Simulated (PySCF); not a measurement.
**C$_{2}$H$_{10}$OPSi$_{2}$ (SMILES CCO[SiH2][SiH]P) (doublet): density, localisation and related maps**

```xyz
16

C    -1.7808   -1.2039   -0.6258
C    -1.1356   -0.6367    0.6291
O    -1.0513    0.7530    0.6109
Si   -0.2179    1.7473   -0.3625
Si    2.0348    1.1858   -0.3633
P     2.5201   -0.7369    0.6895
H    -1.8978   -2.2795   -0.5267
H    -2.7580   -0.7504   -0.7757
H    -1.1611   -0.9941   -1.4949
H    -1.7275   -0.9026    1.5119
H    -0.1267   -1.0637    0.7515
H    -0.8082    1.7647   -1.7093
H    -0.5145    2.9943    0.3331
H     2.5628    0.8910   -1.7181
H     2.1892   -0.2842    1.9557
H     3.8649   -0.4753    0.8856
```

Geometry: GFN2-xTB.

The calculation used UKS B3LYP, pcH-1 on C H O P Si, non-relativistic, mean-field spin-orbit, GIAO in PySCF.

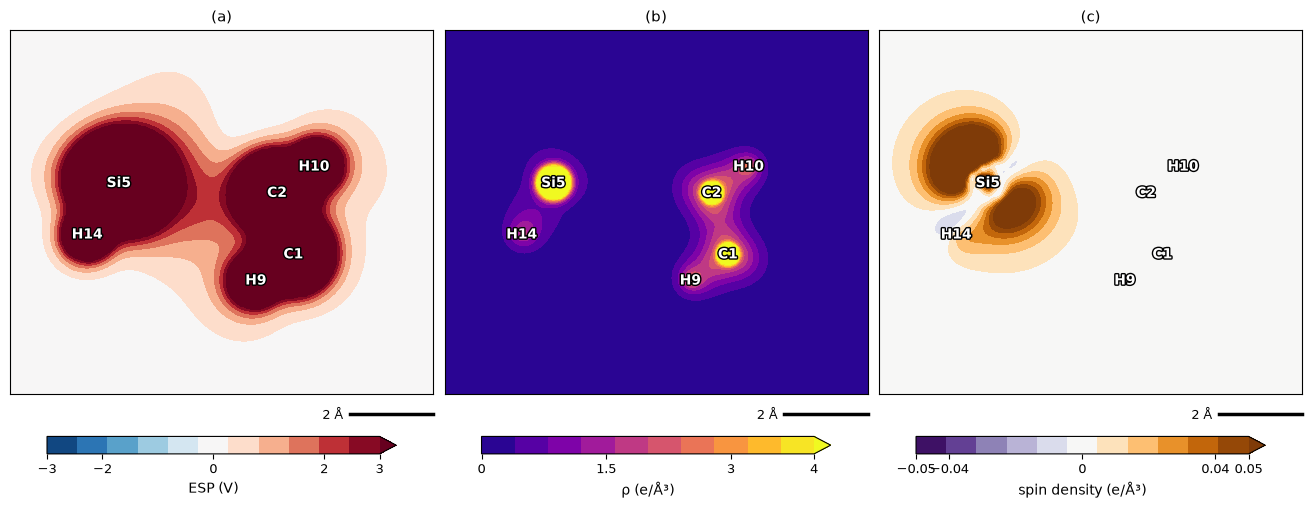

Figure 1. (a) electrostatic potential; (b) total electron density; (c) spin density on the plane of atoms C2, C1 and H9.

Describe what can be read from this map.

Answer. Atoms in the plane: C, Si and H.
C–C (1.52 Å): ρ at the midpoint is about 1.7 e/Å³.
C–H (1.09 Å): the density is about 2 e/Å³ at the midpoint.
The unpaired spin (1 electron) lies mostly on Si5 (about 0.7), P6 (about 0.1) and Si4 (about 0.1), in electrons by Hirshfeld's partition.
The potential has no marked negative region in this plane.

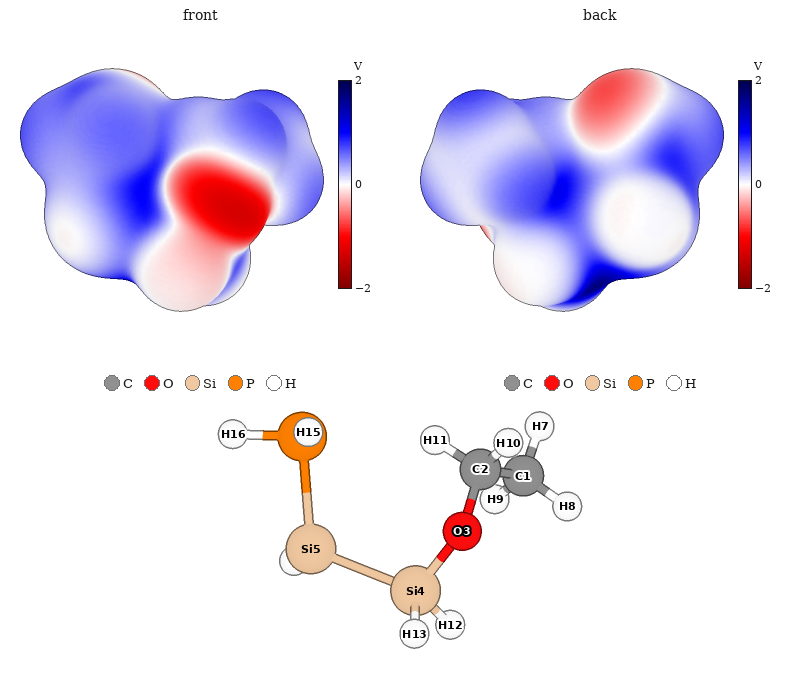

Figure 2. The electrostatic potential painted on the density surface at 0.002 e/bohr³, seen from the front and from behind; the colour scale runs from red (negative) to blue (positive). The bare structure is drawn below in the same view.

Which sites attract a positive test charge, and which a negative one?

Answer. A positive charge is drawn to the negative regions and a negative charge to the positive ones. The most negative region (about −1.3 V) lies over O3, the most positive (about +1.5 V) over Si4. O3 is a likely acceptor of a hydrogen bond.

The PySCF run behind this (16 atoms in its input) took 68 s on one thread of AMD EPYC 7B13, with a peak memory of 0.96 GiB. The host was shared, so the time is rough.
